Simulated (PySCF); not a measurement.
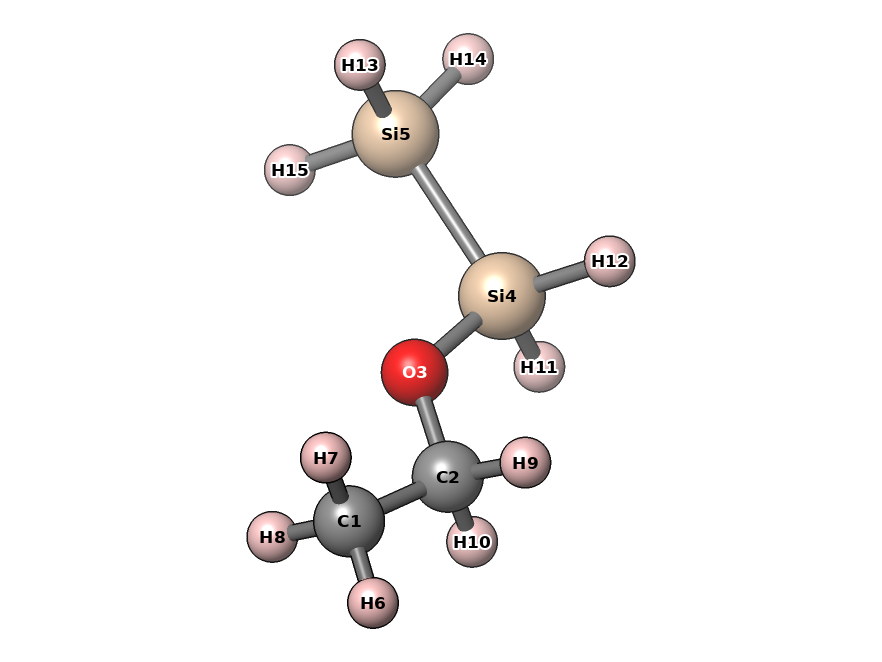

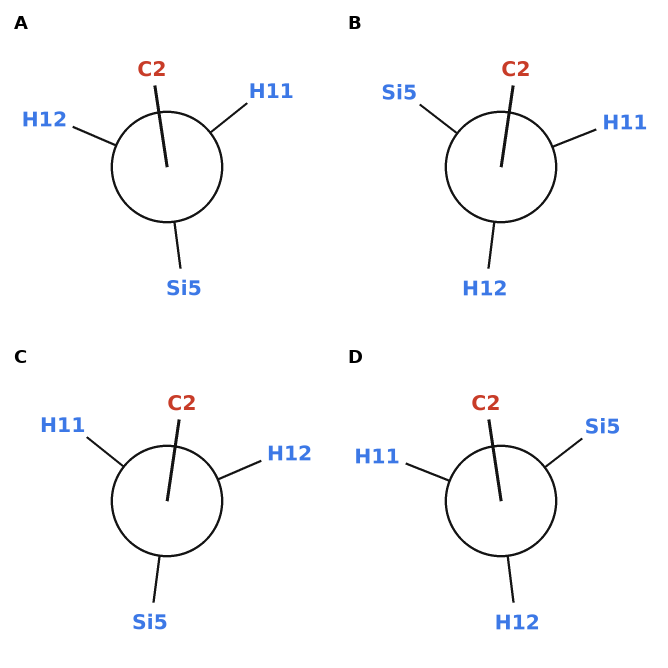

Distant atoms are faded towards the background colour. Bonds that would overlap in a projection are set slightly apart. The geometry was computed by an optimisation with PBE0-D3(BJ)/def2-SVP. No frequency run is at hand to confirm it as a minimum.

**Which Newman projection shows the view along O3–Si4, with O3 in front?**

A. The torsion angle C2–O3–Si4–Si5 is −179°, antiperiplanar (anti).

The PBE0-D3(BJ)/def2-SVP geometry optimisation behind this (15 atoms in its input) took 35 s of wall time on one thread of Arm Neoverse V2, with a peak memory of 0.53 GiB. The host was shared, so the time is rough.
